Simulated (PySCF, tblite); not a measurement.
# SeF₂: changes of charge

Aim: compute the changes of charge of SeF₂ (`F[Se]F`).

Programs: tblite 0.8.0 and PySCF 2.14.0, with routines of our own; each step states its level. All values are computed. Atoms count from 0.

## 1. The starting structure

3 atoms, charge 0, multiplicity 1; geometry from: start built from the parent or by distance geometry.

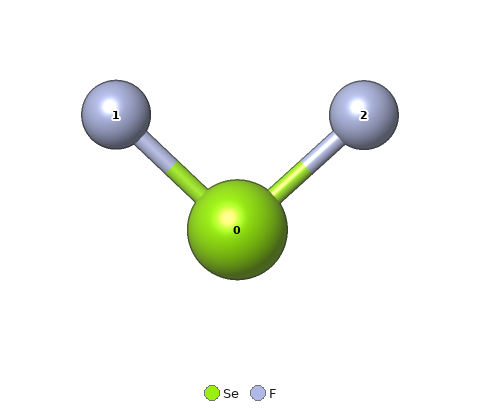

The starting geometry (selenium green, fluorine light blue).

## 2. Optimising the geometry with GFN2-xTB

The job: settings as JSON, then the geometry in Å.

```
{"job": {"kind": "relax", "xc": "GFN2-xTB", "basis": "xTB"}, "charge": 0, "multiplicity": 1}
Se     0.020800    -0.014000    -0.814800
F      1.305900    -0.010000     0.390700
F     -1.303800     0.019000     0.399000
```

On the command line:

```bash
> OMP_NUM_THREADS=1 python redox_run.py task.json out
```

This one command runs all jobs of the session in turn.

Log:

```text
step      E/eV     max force
  0    -343.93054    0.465
  1    -343.93523    0.260
  2    -343.93737    0.036
  3    -343.93742    0.028
  4    -343.93749    0.030
  5    -343.93756    0.036
  6    -343.93763    0.034
  7    -343.93767    0.020
  8    -343.93768    0.007
```

Relaxation path:

| step | energy from step 0 (eV) | largest force (eV/Å) |
| --- | --- | --- |
| 0 | 0.0000 | 0.4653 |
| 1 | -0.0047 | 0.2596 |
| 2 | -0.0068 | 0.0361 |
| 3 | -0.0069 | 0.0283 |
| 4 | -0.0070 | 0.0300 |
| 5 | -0.0070 | 0.0361 |
| 6 | -0.0071 | 0.0339 |
| 7 | -0.0071 | 0.0198 |
| 8 | -0.0071 | 0.0073 |

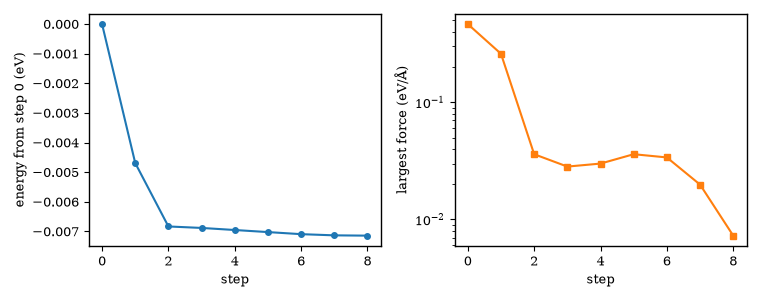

Energy and force, step by step.

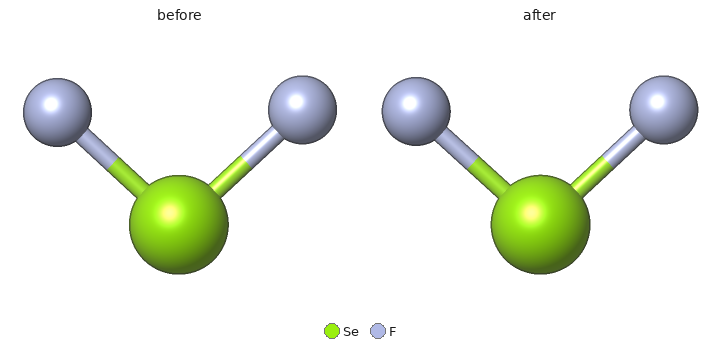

The geometry before (left) and after (right).

Distances of close pairs at the start and the end, largest changes first:

| bond | before (Å) | after (Å) | change (Å) |
| --- | --- | --- | --- |
| Se0–F1 | 1.762 | 1.793 | +0.031 |
| Se0–F2 | 1.797 | 1.793 | -0.004 |

The end geometry stands in the next job.

## 3. Infrared spectrum with GFN2-xTB

The job: settings as JSON, then the geometry in Å.

```
{"job": {"kind": "ir", "xc": "GFN2-xTB", "basis": "xTB"}, "charge": 0, "multiplicity": 1}
Se     0.008430    -0.013918    -0.817956
F      1.325728    -0.010154     0.398044
F     -1.311196     0.018996     0.394816
```

Log:

```text
mode    cm-1     km/mol
  1     203.7     10.18
  2     485.9    144.15
  3     525.0     81.57
ZPE 7.265  H(298)-E 19.795  G(298)-E -62.842 kJ/mol  S 277.17 J/(mol K)
```

The strongest bands and the atoms that carry them (share of the mass-weighted mode):

| cm⁻¹ | km/mol | atoms |
| --- | --- | --- |
| 204 | 10.2 | F2 44 %, F1 44 %, Se0 13 % |
| 486 | 144.2 | F1 40 %, F2 40 %, Se0 20 % |
| 525 | 81.6 | F2 40 %, F1 40 %, Se0 20 % |

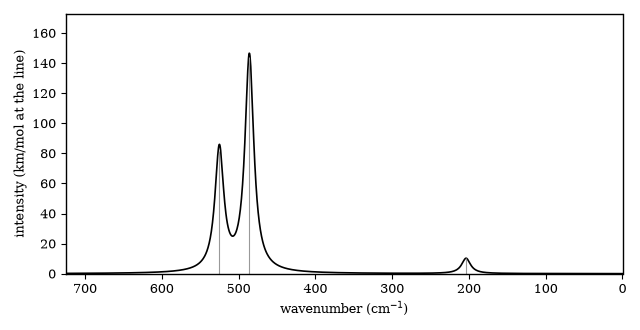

The infrared spectrum from these modes, unscaled. Lines are broadened to a width of 14 cm⁻¹ (Lorentzian).

## 4. Relaxing the molecule at BP86-D3(BJ)/def2-SVP

The job: settings as JSON, then the geometry in Å.

```
{"job": {"xc": "BP86", "basis": "def2-SVP", "d3": "d3bj", "grid": 1, "kind": "geom"}, "charge": 0, "multiplicity": 1}
Se     0.008430    -0.013918    -0.817956
F      1.325728    -0.010154     0.398044
F     -1.311196     0.018996     0.394816
```

Log:

```text
step   0  E = -2601.01328948  max force = 0.018560
step   1  E = -2601.01378158  max force = 0.015512
step   2  E = -2601.01429919  max force = 0.001408
step   3  E = -2601.01430239  max force = 0.000211
optimisation converged
```

Wall time 5.6 s (1 thread of Arm Neoverse V1, shared host).

The steps of the relaxation:

| step | energy from step 0 (eV) | largest force component (eV/Å) |
| --- | --- | --- |
| 0 | 0.0000 | 0.9544 |
| 1 | -0.0134 | 0.7977 |
| 2 | -0.0275 | 0.0724 |
| 3 | -0.0276 | 0.0109 |

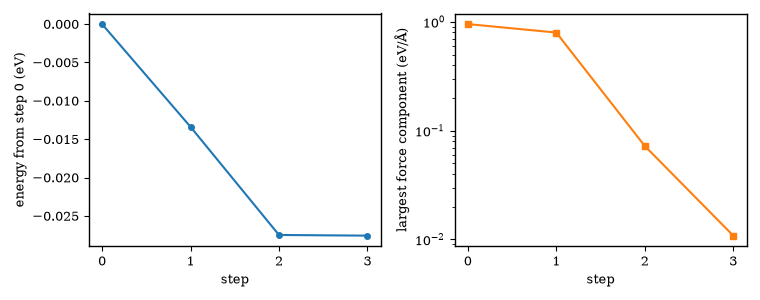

Energy and largest force along the relaxation.

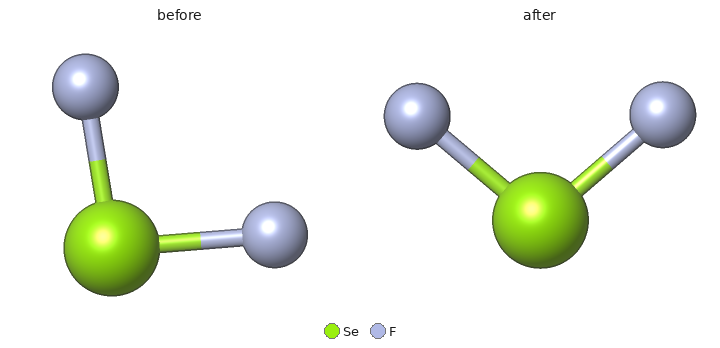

The geometry before (left) and after (right).

Close pairs (by a distance rule), those that changed most:

| bond | before (Å) | after (Å) | change (Å) |
| --- | --- | --- | --- |
| Se0–F2 | 1.793 | 1.773 | -0.020 |
| Se0–F1 | 1.793 | 1.774 | -0.019 |

The final coordinates are the input of the step that follows.

| at the end point | value |
| --- | --- |
| point group (found at 0.08 Å tolerance) | C2v |
| rotational constants (GHz, main isotopes) | 14.804, 7.311, 4.894 |
| dipole moment (D) | 1.97 |

## 5. Single point (SeF₂): r2SCAN-D3(BJ)/ma-def2-SVP

Geometry: BP86-D3(BJ)/def2-SVP.

The job: settings as JSON, then the geometry in Å.

```
{"job": {"kind": "sp", "xc": "r2SCAN", "basis": "ma-def2-SVP", "d3": "d3bj", "grid": 3}, "charge": 0, "multiplicity": 1}
Se     0.484033    -0.013023    -0.610111
F      0.826738     0.015930     1.129918
F     -1.287820    -0.007974    -0.544958
```

Log:

```text
coarse grid: 17936 points
cycle   1  E = -2600.5804081137  dE = -6.304e-01  |g| = 6.722e-01  |ddm| = 2.031e+00
cycle   2  E = -2600.0993730879  dE =  4.810e-01  |g| = 1.738e+00  |ddm| = 1.725e+00
cycle   3  E = -2600.6625298253  dE = -5.632e-01  |g| = 7.203e-02  |ddm| = 1.241e+00
cycle   4  E = -2600.6632129536  dE = -6.831e-04  |g| = 3.972e-02  |ddm| = 1.017e-01
cycle   5  E = -2600.6634654957  dE = -2.525e-04  |g| = 4.734e-03  |ddm| = 2.982e-02
cycle   6  E = -2600.6634686761  dE = -3.180e-06  |g| = 3.181e-03  |ddm| = 5.386e-03
cycle   7  E = -2600.6634705880  dE = -1.912e-06  |g| = 5.019e-04  |ddm| = 2.458e-03
final grid: 48952 points
cycle   8  E = -2600.6627455672  dE = -3.862e-08  |g| = 1.750e-03  |ddm| = 1.864e-03
cycle   9  E = -2600.6627437979  dE =  1.769e-06  |g| = 3.531e-03  |ddm| = 3.367e-03
cycle  10  E = -2600.6627459185  dE = -2.121e-06  |g| = 5.935e-04  |ddm| = 2.711e-03
cycle  11  E = -2600.6627459777  dE = -5.912e-08  |g| = 1.255e-04  |ddm| = 4.410e-04
cycle  12  E = -2600.6627459808  dE = -3.113e-09  |g| = 1.709e-05  |ddm| = 9.883e-05
converged SCF energy = -2600.6627459808
```

It took 3 s on 1 thread of Arm Neoverse V1, shared host.

## 6. Single point (SeF₂+ (doublet)): r2SCAN-D3(BJ)/ma-def2-SVP

Geometry: BP86-D3(BJ)/def2-SVP, that of another charge or spin state.

The job: settings as JSON, then the geometry in Å.

```
{"job": {"kind": "sp", "xc": "r2SCAN", "basis": "ma-def2-SVP", "d3": "d3bj", "grid": 3}, "charge": 1, "multiplicity": 2}
Se     0.484033    -0.013023    -0.610111
F      0.826738     0.015930     1.129918
F     -1.287820    -0.007974    -0.544958
```

Log:

```text
final grid: 48952 points
cycle   1  E = -2600.2686107371  dE = -9.500e-03  |g| = 2.200e-01  |ddm| = 6.837e-01
cycle   2  E = -2600.2118638731  dE =  5.675e-02  |g| = 4.486e-01  |ddm| = 6.443e-01
cycle   3  E = -2600.2858427189  dE = -7.398e-02  |g| = 8.986e-02  |ddm| = 3.780e-01
cycle   4  E = -2600.2880619571  dE = -2.219e-03  |g| = 1.958e-02  |ddm| = 6.957e-02
cycle   5  E = -2600.2882432211  dE = -1.813e-04  |g| = 1.709e-03  |ddm| = 1.966e-02
cycle   6  E = -2600.2882443480  dE = -1.127e-06  |g| = 1.420e-03  |ddm| = 2.607e-03
cycle   7  E = -2600.2882449127  dE = -5.647e-07  |g| = 8.200e-04  |ddm| = 1.548e-03
cycle   8  E = -2600.2882451929  dE = -2.801e-07  |g| = 1.361e-04  |ddm| = 6.951e-04
cycle   9  E = -2600.2882452018  dE = -8.903e-09  |g| = 1.020e-05  |ddm| = 1.640e-04
converged SCF energy = -2600.2882452018
```

Wall time 4.2 s (1 thread of Arm Neoverse V1, shared host).

## 7. Relaxing the molecule with GFN2-xTB

This step treats SeF₂+ (doublet), labelled `F[Se+]F` (the label fixes atoms and charge, not where charge and spin sit).

The job: settings as JSON, then the geometry in Å.

```
{"job": {"kind": "relax", "xc": "GFN2-xTB", "basis": "xTB"}, "charge": 1, "multiplicity": 2}
Se     0.500300    -0.019100    -0.615400
F      0.816000     0.024600     1.106900
F     -1.270400    -0.015600    -0.541800
```

Log:

```text
step      E/eV     max force
  0    -328.58290    1.408
  1    -328.64394    0.945
  2    -328.68069    0.517
  3    -328.68519    0.267
  4    -328.69204    0.270
  5    -328.70134    0.247
  6    -328.70426    0.148
  7    -328.70489    0.031
  8    -328.70492    0.011
  9    -328.70492    0.004
```

Relaxation path:

| step | energy from step 0 (eV) | largest force (eV/Å) |
| --- | --- | --- |
| 0 | 0.0000 | 1.4081 |
| 1 | -0.0610 | 0.9452 |
| 2 | -0.0978 | 0.5174 |
| 3 | -0.1023 | 0.2666 |
| 4 | -0.1091 | 0.2703 |
| 5 | -0.1184 | 0.2469 |
| 6 | -0.1214 | 0.1483 |
| 7 | -0.1220 | 0.0306 |
| 8 | -0.1220 | 0.0108 |
| 9 | -0.1220 | 0.0041 |

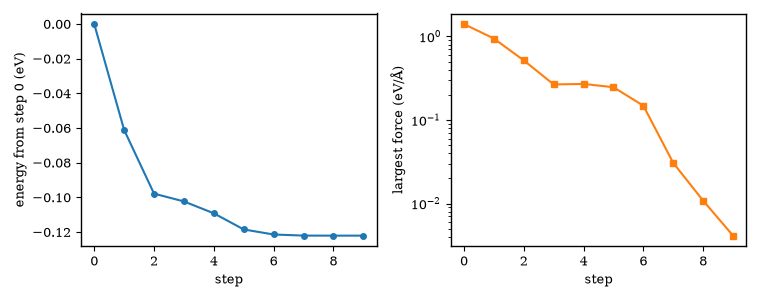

Energy and force, step by step.

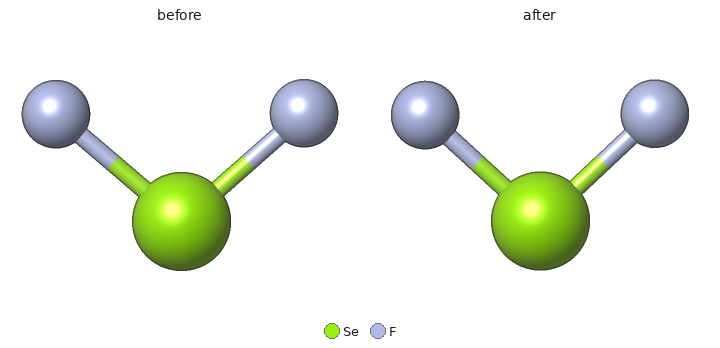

The geometry before (left) and after (right).

Distances of close pairs at the start and the end, largest changes first:

| bond | before (Å) | after (Å) | change (Å) |
| --- | --- | --- | --- |
| Se0–F2 | 1.772 | 1.680 | -0.092 |
| Se0–F1 | 1.752 | 1.680 | -0.071 |

The final coordinates are the input of the step that follows.

## 8. Harmonic vibrations with GFN2-xTB

The job: settings as JSON, then the geometry in Å.

```
{"job": {"kind": "ir", "xc": "GFN2-xTB", "basis": "xTB"}, "charge": 1, "multiplicity": 2}
Se     0.489229    -0.019082    -0.613525
F      0.742595     0.023127     1.047183
F     -1.185911    -0.014187    -0.483915
```

Log:

```text
mode    cm-1     km/mol
  1     255.0     18.79
  2     531.5    137.82
  3     579.2     39.16
ZPE 8.168  H(298)-E 20.324  G(298)-E -62.772 kJ/mol  S 278.71 J/(mol K)
```

The strongest bands and the atoms that carry them (share of the mass-weighted mode):

| cm⁻¹ | km/mol | atoms |
| --- | --- | --- |
| 255 | 18.8 | F2 43 %, F1 43 %, Se0 13 % |
| 532 | 137.8 | F1 40 %, F2 39 %, Se0 20 % |
| 579 | 39.2 | F2 41 %, F1 40 %, Se0 19 % |

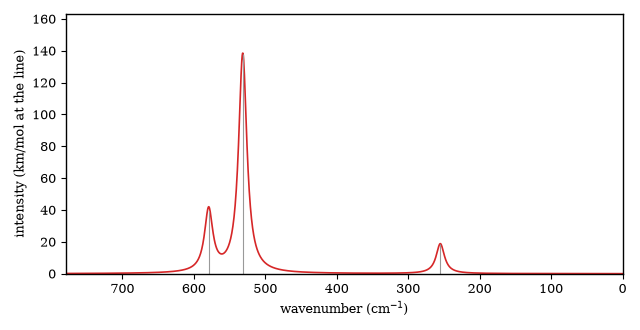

The infrared spectrum from these modes, unscaled. Lines are broadened to a width of 14 cm⁻¹ (Lorentzian).

[end of part 1 of 2]
